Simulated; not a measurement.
# Ta2Ni: a trial structure relaxed, part 2 of 3

Aim: relax Ta2Ni from this start, beta-cristobalite type (Fd-3m, No. 227), and see where it ends.

DFT PBE, scalar-relativistic, plane waves, PAW. The steps go on from the part before.

### Step 3. Rough relaxation on the coarse mesh

input.yaml

```yaml
crystal:
  lattice:
    - [0.0, 3.8402966354, 3.8402966354]
    - [3.8402966354, 0.0, 3.8402966354]
    - [3.8402966354, 3.8402966354, 0.0]
  atoms:
    - { symbol: Ta, position: [0.625, 0.625, 0.625] }
    - { symbol: Ta, position: [0.125, 0.625, 0.625] }
    - { symbol: Ta, position: [0.625, 0.625, 0.125] }
    - { symbol: Ta, position: [0.625, 0.125, 0.625] }
    - { symbol: Ni, position: [0.5, 0.5, 0.5] }
    - { symbol: Ni, position: [0.75, 0.75, 0.75] }
basis:
  ecutwfc: 420
kpoints:
  mp_grid: { grid: [4, 4, 4] }
hamiltonian:
  xc: pbe
scf:
  occupations: { method: gaussian, width: 0.1 }
  lower_state_search: "off"
output:
  forces: true
  stress: true
  eigenvalues: true
relax:
  adjacent_minimum: "off"
  f_tol: 0.04
  max_steps: 70
  cell: { stress_tol: 0.4 }
```

Command:

```sh
dft run input.yaml --threads 1 --pin off --max-ram 2560MiB --backend cpu --events-out ev --progress --plain --runs-dir out
```

Log:

```text
Warning: RAYON_NUM_THREADS=1 ignored (pool sized by the plan → 1); use --threads N
Engine: dft, x86_64-unknown-linux-gnu
Pseudopotentials: kind: paw
Pseudopotential: Ta, paw, valence charge 13, recommended cutoff 420 eV (normal), Ta.paw
Pseudopotential: Ni, paw, valence charge 18, recommended cutoff 420 eV (normal), Ni.paw
Functional definition: PBE
  parameter kappa = 0.804
  parameter beta = 0.06672455060314922
  exchange = pbe_x(kappa = kappa, mu = beta*pi^2/3)
  correlation = pbe_c(beta = beta)
Crystal: 6 atoms, lattice volume = 113.272 Å³
Basis set: ecut = 420 eV, 2229 PW (Γ), exchange–correlation on 80×80×80 points (8 copies of the dense FFT grid, shifted against one another)
Bands: 53, of which v1, the nominal top of the filled ones, is band 44 counted from 1 (43 counted from 0)
Symmetry: 48 space group operations
Space group: Fd-3m (ITA 227), of the structure as read, at distance tolerance 4.8e-5 Å
k-points: 8 of 64
Non-local potential: Ta, projectors of the file, l = 0: 3, l = 1: 2, l = 2: 2, l = 3: 1
Non-local potential: Ni, projectors of the file, l = 0: 3, l = 1: 2, l = 2: 3, l = 3: 1
PAW form: soft (Blöchl's): semilocal exchange-correlation on the pseudo side does not see the compensation charge
PAW one-centre angular grid: Ta, 590 points (default); XC on 64 Gauss nodes
PAW one-centre angular grid: Ni, 590 points (default); XC on 64 Gauss nodes
Initial density: superposition of atomic densities (neutral atoms: chi_scale 0, normalization atom), corrected by the library's trained network
Initial wavefunctions: pseudopotential atomic-orbital guess
Functional: x = pbe(κ = 0.804, μ = 0.2195149727645171), c = pbe(β = 0.06672455060314922)
SCF iter   1: F=—  HF=-51326.876713 eV  |F-HF|=—  |Δ(HF+E_count)|=         —  Δρ=3.41e-2  dr2=6.09e-1  ethr=1.77e-3  ⟨swp⟩=6.2  Hψ=1821  notcnv=0
preconditioner: auto → LDOS  [metal: Δε(μ)=0.061 eV  Ē_g=8.225 eV  σ=0.100 eV  W_gap=0.32  n_scr=26 (ndim 8)  ℏωp=22.1 eV  f_vac=0.168  D(μ)=9.72/eV (n_scr^D=112)  β→1.0]
SCF iter   2: F=—  HF=-51327.159502 eV  |F-HF|=—  |Δ(HF+E_count)|=   2.83e-1  Δρ=3.41e-2  dr2=8.85e-1  ethr=6.92e-4  ⟨swp⟩=3.0  Hψ=914  notcnv=0  defer=16
SCF iter   3: F=—  HF=-51327.049467 eV  |F-HF|=—  |Δ(HF+E_count)|=   1.10e-1  Δρ=5.78e-3  dr2=2.60e-2  ethr=6.92e-4  ⟨swp⟩=2.4  Hψ=628  notcnv=0  defer=16
SCF iter   4: F=—  HF=-51327.071795 eV  |F-HF|=—  |Δ(HF+E_count)|=   2.23e-2  Δρ=7.18e-3  dr2=3.52e-2  ethr=2.95e-5  ⟨swp⟩=2.1  Hψ=877  notcnv=0  defer=16
SCF iter   5: F=—  HF=-51327.069117 eV  |F-HF|=—  |Δ(HF+E_count)|=   2.68e-3  Δρ=3.79e-4  dr2=2.01e-4  ethr=2.95e-5  ⟨swp⟩=2.0  Hψ=604  notcnv=0  defer=16
SCF iter   6: F=—  HF=-51327.069243 eV  |F-HF|=—  |Δ(HF+E_count)|=   1.26e-4  Δρ=1.07e-4  dr2=2.64e-5  ethr=2.28e-7  ⟨swp⟩=2.0  Hψ=678  notcnv=0  defer=16
SCF iter   7: F=—  HF=-51327.069235 eV  |F-HF|=—  |Δ(HF+E_count)|=   7.90e-6  Δρ=5.14e-5  dr2=3.34e-6  ethr=3.00e-8  ⟨swp⟩=2.0  Hψ=498  notcnv=0  defer=16
SCF iter   8: F=—  HF=-51327.069235 eV  |F-HF|=—  |Δ(HF+E_count)|=   5.92e-7  Δρ=1.90e-5  dr2=2.15e-7  ethr=3.79e-9  ⟨swp⟩=2.0  Hψ=491  notcnv=0  defer=16
SCF iter   9: F=-51327.069235 eV  HF=-51327.069235 eV  |F-HF|=2.79e-9  |Δ(HF+E_count)|=   4.55e-8  Δρ=1.60e-6  dr2=1.70e-9  ethr=1.14e-10  ⟨swp⟩=12.0  Hψ=2037  notcnv=0
SCF 1 converged in 9 iterations: F = -51327.069235 eV  dr2 = 1.70e-9
relax step   1: F+E_penalty+E_count = -51327.06923463 eV  Δ(F+E_penalty+E_count) = +0.000e0 eV  max|allowed force component| = 5.243e-17 eV/Å  Δτ_max = 0.0000 Å  P = +248.822 GPa  Ω = 113.272 Å³  (9 SCF iters, dr2 threshold 1.00e-7 eV, accepted)
Crystal: 6 atoms, lattice volume = 130.659 Å³
Basis set: ecut = 420 eV, 2637 PW (Γ), exchange–correlation on 80×80×80 points (8 copies of the dense FFT grid, shifted against one another)
Initial density: handed on by an earlier stage of this run
Initial wavefunctions: those handed on with the density
iter 1 solved again at ethr=3.07e-3 eV; its pass at ethr=3.10e-3 eV (dr2=2.70e0 eV) is discarded
SCF iter   1: F=—  HF=-51348.979031 eV  |F-HF|=—  |Δ(HF+E_count)|=         —  Δρ=5.51e-2  dr2=2.76e0  ethr=3.07e-3  ⟨swp⟩=1.0  Hψ=2407  notcnv=0
preconditioner: auto → LDOS  [insulator: Δε(μ)=0.124 eV  Ē_g=6.931 eV  σ=0.100 eV  W_gap=0.59  n_scr=26 (ndim 8)  ℏωp=20.5 eV  f_vac=0.186  D(μ)=9.00/eV (n_scr^D=112)  ε∞_Penn≈9.8  β→1.0]
SCF iter   2: F=—  HF=-51348.687630 eV  |F-HF|=—  |Δ(HF+E_count)|=   2.91e-1  Δρ=2.27e-2  dr2=3.33e-1  ethr=3.07e-3  ⟨swp⟩=3.6  Hψ=877  notcnv=0
SCF iter   3: F=—  HF=-51348.630630 eV  |F-HF|=—  |Δ(HF+E_count)|=   5.70e-2  Δρ=2.28e-2  dr2=4.46e-1  ethr=3.78e-4  ⟨swp⟩=3.0  Hψ=934  notcnv=0  defer=15
SCF iter   4: F=—  HF=-51348.572947 eV  |F-HF|=—  |Δ(HF+E_count)|=   5.77e-2  Δρ=8.93e-3  dr2=7.05e-2  ethr=3.78e-4  ⟨swp⟩=2.6  Hψ=633  notcnv=0  defer=15
SCF iter   5: F=—  HF=-51348.561684 eV  |F-HF|=—  |Δ(HF+E_count)|=   1.13e-2  Δρ=1.03e-3  dr2=8.82e-4  ethr=8.01e-5  ⟨swp⟩=2.2  Hψ=650  notcnv=0  defer=15
SCF iter   6: F=—  HF=-51348.561703 eV  |F-HF|=—  |Δ(HF+E_count)|=   1.84e-5  Δρ=2.10e-4  dr2=3.13e-5  ethr=1.00e-6  ⟨swp⟩=2.0  Hψ=779  notcnv=0  defer=15
SCF iter   7: F=—  HF=-51348.561705 eV  |F-HF|=—  |Δ(HF+E_count)|=   2.56e-6  Δρ=6.63e-5  dr2=4.27e-6  ethr=3.56e-8  ⟨swp⟩=2.0  Hψ=588  notcnv=0  defer=15
SCF iter   8: F=-51348.561705 eV  HF=-51348.561705 eV  |F-HF|=1.64e-8  |Δ(HF+E_count)|=   4.63e-7  Δρ=7.44e-6  dr2=8.53e-8  ethr=6.82e-10  ⟨swp⟩=11.8  Hψ=2222  notcnv=0
SCF 2 converged in 8 iterations: F = -51348.561705 eV  dr2 = 8.53e-8
relax step   2: F+E_penalty+E_count = -51348.56170474 eV  Δ(F+E_penalty+E_count) = -2.149e1 eV  max|allowed force component| = 4.510e-17 eV/Å  Δτ_max = 0.0000 Å  P = +156.357 GPa  Ω = 130.659 Å³  energy of the carried Pulay correction = -5.122e-2 eV  (8 SCF iters, dr2 threshold 6.00e-7 eV, accepted)
Crystal: 6 atoms, lattice volume = 149.740 Å³
Basis set: ecut = 420 eV, 2891 PW (Γ), exchange–correlation on 80×80×80 points (8 copies of the dense FFT grid, shifted against one another)
iter 1 solved again at ethr=2.02e-3 eV; its pass at ethr=3.10e-3 eV (dr2=1.78e0 eV) is discarded
SCF iter   1: F=—  HF=-51363.609130 eV  |F-HF|=—  |Δ(HF+E_count)|=         —  Δρ=4.06e-2  dr2=1.83e0  ethr=2.02e-3  ⟨swp⟩=1.0  Hψ=2414  notcnv=0
preconditioner: auto → LDOS  [metal: Δε(μ)=0.043 eV  Ē_g=6.078 eV  σ=0.100 eV  W_gap=0.23  n_scr=50 (ndim 8)  ℏωp=19.2 eV  f_vac=0.212  D(μ)=11.41/eV (n_scr^D=136)  β→1.0]
SCF iter   2: F=—  HF=-51363.382464 eV  |F-HF|=—  |Δ(HF+E_count)|=   2.27e-1  Δρ=1.86e-2  dr2=2.47e-1  ethr=2.02e-3  ⟨swp⟩=3.4  Hψ=884  notcnv=0
SCF iter   3: F=—  HF=-51363.382077 eV  |F-HF|=—  |Δ(HF+E_count)|=   3.87e-4  Δρ=1.90e-2  dr2=3.65e-1  ethr=2.80e-4  ⟨swp⟩=2.9  Hψ=921  notcnv=0  defer=9
SCF iter   4: F=—  HF=-51363.348860 eV  |F-HF|=—  |Δ(HF+E_count)|=   3.32e-2  Δρ=1.01e-2  dr2=1.07e-1  ethr=2.80e-4  ⟨swp⟩=2.0  Hψ=618  notcnv=0  defer=9
SCF iter   5: F=—  HF=-51363.335061 eV  |F-HF|=—  |Δ(HF+E_count)|=   1.38e-2  Δρ=2.01e-3  dr2=4.43e-3  ethr=1.22e-4  ⟨swp⟩=2.5  Hψ=628  notcnv=0  defer=9
SCF iter   6: F=—  HF=-51363.334916 eV  |F-HF|=—  |Δ(HF+E_count)|=   1.45e-4  Δρ=1.90e-4  dr2=2.79e-5  ethr=5.04e-6  ⟨swp⟩=2.0  Hψ=588  notcnv=0  defer=9
SCF iter   7: F=—  HF=-51363.334918 eV  |F-HF|=—  |Δ(HF+E_count)|=   1.94e-6  Δρ=4.00e-5  dr2=1.23e-6  ethr=3.17e-8  ⟨swp⟩=2.2  Hψ=795  notcnv=0  defer=9
SCF iter   8: F=-51363.334920 eV  HF=-51363.334920 eV  |F-HF|=1.93e-7  |Δ(HF+E_count)|=   2.10e-6  Δρ=1.88e-5  dr2=3.59e-7  ethr=6.82e-10  ⟨swp⟩=10.6  Hψ=2128  notcnv=0
SCF 3 converged in 8 iterations: F = -51363.334920 eV  dr2 = 3.59e-7
relax step   3: F+E_penalty+E_count = -51363.33492005 eV  Δ(F+E_penalty+E_count) = -1.477e1 eV  max|allowed force component| = 5.860e-17 eV/Å  Δτ_max = 0.0000 Å  P = +97.683 GPa  Ω = 149.740 Å³  energy of the carried Pulay correction = -9.970e-2 eV  (8 SCF iters, dr2 threshold 6.00e-7 eV, accepted)
[... from here on, the SCF cycles and remarks between the steps are left out ...]
relax step   4: F+E_penalty+E_count = -51373.26643100 eV  Δ(F+E_penalty+E_count) = -9.932e0 eV  max|allowed force component| = 7.401e-17 eV/Å  Δτ_max = 0.0000 Å  P = +58.675 GPa  Ω = 170.593 Å³  energy of the carried Pulay correction = -1.454e-1 eV  (8 SCF iters, dr2 threshold 6.00e-7 eV, accepted)
relax step   5: F+E_penalty+E_count = -51379.42636703 eV  Δ(F+E_penalty+E_count) = -6.160e0 eV  max|allowed force component| = 1.388e-16 eV/Å  Δτ_max = 0.0000 Å  P = +30.624 GPa  Ω = 193.298 Å³  energy of the carried Pulay correction = -1.883e-1 eV  (9 SCF iters, dr2 threshold 6.00e-7 eV, accepted)
relax step   6: F+E_penalty+E_count = -51382.31542696 eV  Δ(F+E_penalty+E_count) = -2.889e0 eV  max|allowed force component| = 1.357e-16 eV/Å  Δτ_max = 0.0000 Å  P = +7.387 GPa  Ω = 218.591 Å³  energy of the carried Pulay correction = -2.295e-1 eV  (8 SCF iters, dr2 threshold 6.00e-7 eV, accepted)
relax step   7: F+E_penalty+E_count = -51382.51154008 eV  Δ(F+E_penalty+E_count) = -1.961e-1 eV  max|allowed force component| = 1.927e-17 eV/Å  Δτ_max = 0.0000 Å  P = -0.209 GPa  Ω = 228.065 Å³  energy of the carried Pulay correction = -2.435e-1 eV  (8 SCF iters, dr2 threshold 6.00e-7 eV, accepted)
relax step   8: F+E_penalty+E_count = -51385.80267976 eV  Δ(F+E_penalty+E_count) = -3.291e0 eV  max|allowed force component| = 6.168e-17 eV/Å  Δτ_max = 0.0000 Å  P = +15.516 GPa  Ω = 228.065 Å³  stress off target by 1.55e1 GPa  SCF on the basis re-selected at this cell (its energy is not comparable with the rows above)  (12 SCF iters)
relax step   9: F+E_penalty+E_count = -51387.29635599 eV  Δ(F+E_penalty+E_count) = -1.494e0 eV  max|allowed force component| = 1.974e-16 eV/Å  Δτ_max = 0.0000 Å  P = +8.121 GPa  Ω = 248.843 Å³  energy of the carried Pulay correction = -7.711e-3 eV  (9 SCF iters, dr2 threshold 6.00e-7 eV, accepted)
relax step  10: F+E_penalty+E_count = -51388.08442410 eV  Δ(F+E_penalty+E_count) = -7.881e-1 eV  max|allowed force component| = 6.630e-17 eV/Å  Δτ_max = 0.0000 Å  P = +1.705 GPa  Ω = 276.441 Å³  energy of the carried Pulay correction = -2.249e-2 eV  (9 SCF iters, dr2 threshold 6.00e-7 eV, accepted)
relax step  11: F+E_penalty+E_count = -51388.13146069 eV  Δ(F+E_penalty+E_count) = -4.704e-2 eV  max|allowed force component| = 8.172e-17 eV/Å  Δτ_max = 0.0000 Å  P = +0.279 GPa  Ω = 284.830 Å³  energy of the carried Pulay correction = -2.654e-2 eV  (8 SCF iters, dr2 threshold 6.00e-7 eV, accepted)
relax step  12: F+E_penalty+E_count = -51388.16874387 eV  Δ(F+E_penalty+E_count) = -3.728e-2 eV  max|allowed force component| = 8.095e-17 eV/Å  Δτ_max = 0.0000 Å  P = +0.449 GPa  Ω = 284.830 Å³  stress off target by 4.49e-1 GPa  SCF on the basis re-selected at this cell (its energy is not comparable with the rows above)  (10 SCF iters)
relax step  13: F+E_penalty+E_count = -51388.17257379 eV  Δ(F+E_penalty+E_count) = -3.830e-3 eV  max|allowed force component| = 7.633e-17 eV/Å  Δτ_max = 0.0000 Å  P = +0.041 GPa  Ω = 287.636 Å³  energy of the carried Pulay correction = -4.344e-4 eV  (7 SCF iters, dr2 threshold 5.05e-7 eV, accepted)
iter 1 solved again at ethr=2.11e-6 eV; its pass at ethr=3.10e-3 eV (dr2=1.85e-3 eV) is discarded
SCF iter   1: F=—  HF=-51388.166448 eV  |F-HF|=—  |Δ(HF+E_count)|=         —  Δρ=1.29e-4  dr2=2.01e-6  ethr=2.11e-6  ⟨swp⟩=3.8  Hψ=2600  notcnv=0
eigensolver tolerance schedule: the retry pair's looser diagonalisation over-reported the residual by 922.37 of it (diagonalisation noise at 1.68 of the residual, at the tolerance the schedule requests for it); recorded, not acted on — ethr = c·dr2/N_el stays at c = 1.0e-1
preconditioner: auto → LDOS  [metal: Δε(μ)=0.025 eV  Ē_g=3.067 eV  σ=0.100 eV  W_gap=0.14  n_scr=58 (ndim 8)  ℏωp=13.8 eV  f_vac=0.339  D(μ)=22.63/eV (n_scr^D=258)  β→1.0]
SCF iter   2: F=—  HF=-51388.173011 eV  |F-HF|=—  |Δ(HF+E_count)|=   6.56e-3  Δρ=4.81e-5  dr2=5.66e-6  ethr=2.28e-9  ⟨swp⟩=4.1  Hψ=951  notcnv=0
SCF iter   3: F=—  HF=-51388.173016 eV  |F-HF|=—  |Δ(HF+E_count)|=   5.11e-6  Δρ=1.95e-5  dr2=7.79e-7  ethr=2.28e-9  ⟨swp⟩=2.5  Hψ=654  notcnv=0
SCF iter   4: F=—  HF=-51388.173013 eV  |F-HF|=—  |Δ(HF+E_count)|=   3.34e-6  Δρ=2.60e-5  dr2=1.51e-6  ethr=8.85e-10  ⟨swp⟩=2.5  Hψ=688  notcnv=0
SCF iter   5: F=—  HF=-51388.173018 eV  |F-HF|=—  |Δ(HF+E_count)|=   5.45e-6  Δρ=1.02e-5  dr2=2.52e-7  ethr=8.85e-10  ⟨swp⟩=2.1  Hψ=587  notcnv=0
SCF iter   6: F=—  HF=-51388.173019 eV  |F-HF|=—  |Δ(HF+E_count)|=   8.16e-7  Δρ=1.74e-6  dr2=7.49e-9  ethr=2.86e-10  ⟨swp⟩=2.4  Hψ=589  notcnv=0
SCF iter   7: F=-51388.173019 eV  HF=-51388.173019 eV  |F-HF|=4.05e-9  |Δ(HF+E_count)|=   6.00e-9  Δρ=4.17e-7  dr2=5.12e-10  ethr=4.36e-12  ⟨swp⟩=5.9  Hψ=1457  notcnv=0
SCF 14 converged in 7 iterations: F = -51388.173019 eV  dr2 = 5.12e-10
relax step  14: F+E_penalty+E_count = -51388.17301925 eV  Δ(F+E_penalty+E_count) = -4.455e-4 eV  max|allowed force component| = 8.712e-17 eV/Å  Δτ_max = 0.0000 Å  P = +0.040 GPa  Ω = 287.636 Å³  stress off target by 4.00e-2 GPa  SCF on the basis re-selected at this cell (its energy is not comparable with the rows above)  (7 SCF iters)
basis re-selected at this cell: Δ(F+E_penalty+E_count) = -4.455e-4 eV, ΔP = -0.001 GPa vs the last step (what re-selecting the basis moved, of the pressure what is left beyond the Pulay correction that the steps carried, after the strain that the cell walked since its last selection, with what the two solves' SCF thresholds leave and, on support functions, any second-order correction that the steps lacked; it is no measure of the basis error at this ecutwfc). This SCF's stress stands 4.00e-2 GPa from its target on what of the cell is left free (relax.cell.stress_tol is 4.00e-1 GPa) and its largest allowed force component is 8.71e-17 eV/Å (relax.f_tol is 4.00e-2 eV/Å): within both
SCF converged after 7 iterations
Free energy (F): -51388.173019 eV
Harris-Foulkes:  -51388.173019 eV  (|F-HF|=4.05e-9)
Internal energy: -51388.059866 eV  (E = F + TS)
E sigma→0 (E₀):  -51388.116443 eV
Entropy (-TS):   -0.113153 eV (-18.859 meV/atom)
Fermi energy:    3.596627 eV
--- Per-component energies (eV) ---
  E_band       = -2383.015337
  E_kinetic    = 2005.154143
  E_local      = -22034.907069  (includes V_loc(G=0)·N_el)
  E_nonlocal   = 1315.149737
  E_hartree    = 9410.137739
  E_xc         = -1025.234143
  E_vxc        = -1010.199720  (∫ρ·V_xc dr)
  E_paw        = -36832.299124  (= ΣΔE_a)
  E_vpaw       = -1478.493423  (= ΣTr[D̂ρ^β])
  E_aug_tail   = 0.001678  (compensation charges beyond the density's cutoff)
  E_ewald      = -4226.062827
  E_smearing   = -0.113153  (= −TS)
  E_closure    = 0.000000  (closes the sum)
  Σ components = -51388.173019   (vs F -51388.173019, Δ=0.00e0)
--- Forces (eV/Å), atoms counted from 1 ---
  atom   1  Ta    -0.00000000     0.00000000    -0.00000000
  atom   2  Ta     0.00000000     0.00000000     0.00000000
  atom   3  Ta    -0.00000000    -0.00000000    -0.00000000
  atom   4  Ta     0.00000000     0.00000000     0.00000000
  atom   5  Ni    -0.00000000    -0.00000000    -0.00000000
  atom   6  Ni    -0.00000000     0.00000000     0.00000000
  max |Σ_I F_I| component: 7.40e-17 eV/Å
--- Stress (GPa, compression-positive) ---
        0.040040       0.000000       0.000000
        0.000000       0.040040       0.000000
        0.000000       0.000000       0.040040
  P = ⅓ Tr σ = 0.0400 GPa (0.400 kbar)
--- Band table (eV; the first three rows and the last of 8) ---
  k-point 0: bands = ["-100.7752", "-100.7743", "-65.4043", "-65.4043", "-65.4043", "-65.3995", "-61.1744", "-61.1744", "-61.1744", "-61.1653", "-61.1653", "-61.1653", "-31.9677", "-31.9677", "-31.9635", "-31.9635", "-31.9635", "-31.9391", "-31.9391", "-31.9391", "-31.7008", "-31.6148", "-31.6148", "-31.6148", "-2.2061", "-0.4721", "-0.4721", "-0.4721", "-0.4695", "-0.4695", "0.5337", "0.5337", "0.7327", "0.7327", "0.7327", "1.1142", "1.1142", "1.1142", "2.1344", "2.1917", "3.1123", "3.1123", "3.1123", "3.9676", "3.9676", "4.4755", "4.4755", "4.4755", "4.7400", "4.7400", "4.7400", "4.7712", "4.7712"]
  k-point 1: bands = ["-100.7751", "-100.7744", "-65.4043", "-65.4043", "-65.4038", "-65.4000", "-61.1744", "-61.1744", "-61.1735", "-61.1662", "-61.1653", "-61.1653", "-31.9666", "-31.9666", "-31.9632", "-31.9610", "-31.9610", "-31.9426", "-31.9426", "-31.9391", "-31.6919", "-31.6242", "-31.6150", "-31.6150", "-2.0083", "-0.5111", "-0.4587", "-0.4587", "-0.3783", "-0.3783", "0.3430", "0.3479", "0.3479", "0.6663", "0.6663", "0.9317", "1.3503", "1.3503", "2.3667", "2.5495", "3.1580", "3.2589", "3.2589", "3.9393", "3.9393", "3.9510", "4.0464", "4.0464", "4.3545", "4.3545", "4.4648", "4.7826", "4.7826"]
  k-point 2: bands = ["-100.7750", "-100.7745", "-65.4043", "-65.4043", "-65.4031", "-65.4007", "-61.1745", "-61.1745", "-61.1722", "-61.1675", "-61.1652", "-61.1652", "-31.9661", "-31.9661", "-31.9630", "-31.9551", "-31.9551", "-31.9488", "-31.9488", "-31.9391", "-31.6794", "-31.6371", "-31.6152", "-31.6152", "-1.7207", "-0.6784", "-0.4454", "-0.4454", "-0.2357", "-0.2357", "0.0717", "0.1368", "0.1368", "0.6367", "0.6367", "0.7646", "1.5398", "1.5398", "2.5878", "2.8773", "3.2017", "3.5032", "3.5032", "3.6302", "3.6669", "3.6669", "3.8964", "3.8964", "4.0830", "4.0830", "4.4543", "4.5255", "4.7383"]
  k-point 7: bands = ["-100.7747", "-100.7747", "-65.4043", "-65.4043", "-65.4019", "-65.4019", "-61.1745", "-61.1745", "-61.1698", "-61.1698", "-61.1652", "-61.1652", "-31.9647", "-31.9647", "-31.9589", "-31.9589", "-31.9516", "-31.9516", "-31.9456", "-31.9456", "-31.6581", "-31.6581", "-31.6155", "-31.6155", "-1.1994", "-1.1994", "-0.3670", "-0.3670", "-0.1240", "-0.1240", "-0.0703", "-0.0703", "0.3945", "0.3945", "0.4182", "0.4182", "1.9050", "1.9050", "3.1760", "3.1760", "3.1864", "3.1864", "3.2637", "3.2637", "3.5613", "3.5613", "3.9410", "3.9410", "3.9625", "3.9625", "4.3413", "4.3413", "4.4636"]
--- Relaxed structure (11 steps of the walk, 11 accepted, 3 SCFs on fresh bases) ---
  F+E_penalty+E_count = -51388.17301925 eV   max|allowed force component| = 8.712e-17 eV/Å   (the final SCF, on the basis selected at the relaxed cell)
  cell:  # Å, volume = 287.6360 Å³
    - [4.397943127763645e-33, 5.239273577133079, 5.239273577133079]
    - [5.239273577133079, -1.1719357094366248e-33, 5.239273577133079]
    - [5.239273577133079, 5.239273577133079, 9.840437238529607e-34]
  atoms:
    - { symbol: Ta, position: [0.625, 0.625, 0.625] }
    - { symbol: Ta, position: [0.1250000000000001, 0.625, 0.625] }
    - { symbol: Ta, position: [0.625, 0.625, 0.1250000000000001] }
    - { symbol: Ta, position: [0.625, 0.1250000000000001, 0.625] }
    - { symbol: Ni, position: [0.5, 0.5, 0.5] }
    - { symbol: Ni, position: [0.7500000000000001, 0.7500000000000001, 0.7500000000000001] }
```

It took 85 s on 1 thread of Intel Xeon Platinum 8488C (Sapphire Rapids), shared host; peak memory 0.59 GiB.

The steps of the relaxation:

```csv
step,energy from step 1 (eV/cell),largest force component (eV/Å),pressure (GPa),volume (Å³)
1,0.0000,0.0000,248.82,113.27
2,-21.4925,0.0000,156.36,130.66
3,-36.2657,0.0000,97.68,149.74
4,-46.1972,0.0000,58.67,170.59
5,-52.3571,0.0000,30.62,193.30
6,-55.2462,0.0000,7.39,218.59
7,-55.4423,0.0000,-0.21,228.07
8,-58.7334,0.0000,15.52,228.07
9,-60.2271,0.0000,8.12,248.84
10,-61.0152,0.0000,1.71,276.44
11,-61.0622,0.0000,0.28,284.83
12,-61.0995,0.0000,0.45,284.83
13,-61.1033,0.0000,0.04,287.64
14,-61.1038,0.0000,0.04,287.64
```

Step 1 is the start. Steps 8, 12, 14 each repeat the geometry before them on a plane-wave basis chosen anew, so the energy can jump there without any move.

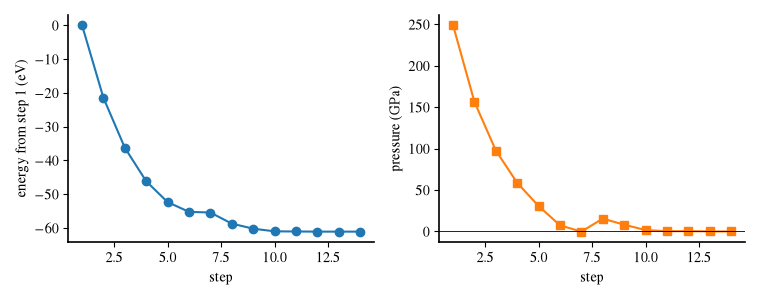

Energy and pressure along the relaxation.

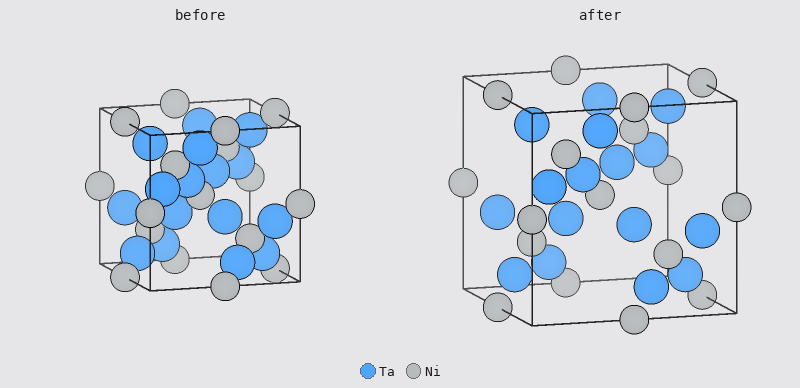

Before and after, at one scale.

Lengths and angles in the start's conventional setting:

|  | before | after | change |
| --- | --- | --- | --- |
| a (Å) | 7.681 | 10.479 | +36.4 % |
| b (Å) | 7.681 | 10.479 | +36.4 % |
| c (Å) | 7.681 | 10.479 | +36.4 % |
| volume (Å³/atom) | 18.88 | 47.94 | +153.9 % |
| shortest distance (Å) | 1.663 | 2.269 | +36.4 % |
| space group (0.01 Å) | Fd-3m | Fd-3m | same |

Forces and stress were held to the start's 48 operations: a distortion of lower symmetry was not tested.

(Continued in part 3 of 3.)
